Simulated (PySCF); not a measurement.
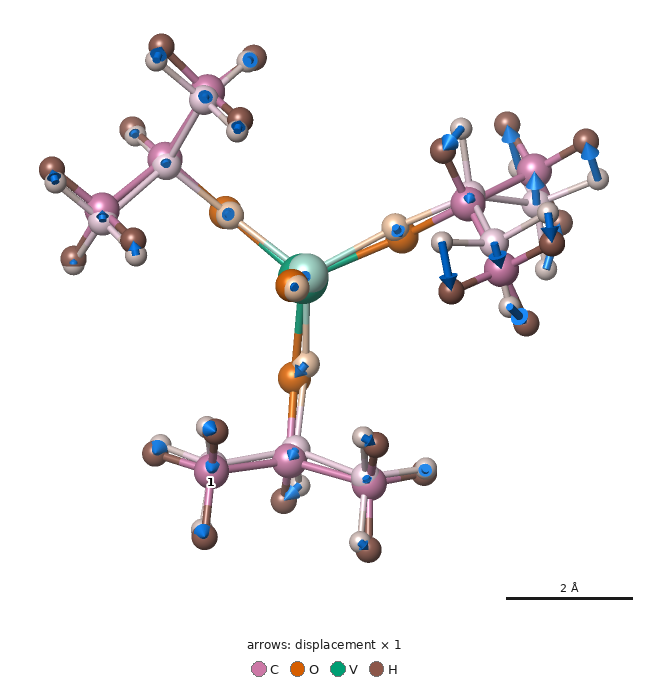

A relaxation of C$_{9}$H$_{21}$O$_{4}$V. The starting structure is drawn faded, the final one solid; blue arrows show the displacements, at their true length. The two geometries are superimposed by the best rigid fit.

The picture is a ball-and-stick view, seen face on.

The start comes from GFN2-xTB. Its atoms were then displaced at random by about 0.01 Å.

Level of theory: PBE0-D3(BJ)/def2-SVP geometry optimisation, gas phase (PySCF 2.14.0, density-fitted response routines). 

Question: Atoms of which element are displaced furthest, and by how much?

Answer: Hydrogen: up to 0.86 Å, against 0.58 Å for carbon.

Question: Describe the change and its energy.

Answer: The energy falls by 100.3 kJ/mol in 24 geometry steps. An H atom moves most after the best rigid fit: 0.86 Å. By element the largest moves are H 0.86 Å, C 0.58 Å, O 0.29 Å, V 0.16 Å. Among the contacts that change: O–V 1.623 → 1.745 Å, O–V 1.648 → 1.746 Å, C–V 3.384 → 3.478 Å, C–V 3.357 → 3.442 Å. Bond angles that change, for instance: V–O–C 150.5° → 136.2°, V–O–C 139.5° → 134.4°, C–O–V 139.2° → 135.4°. Among other motions, groups turn about C–O by about 35°. Cost: 16 min on 2 threads of AMD EPYC 9R14, on a shared host.
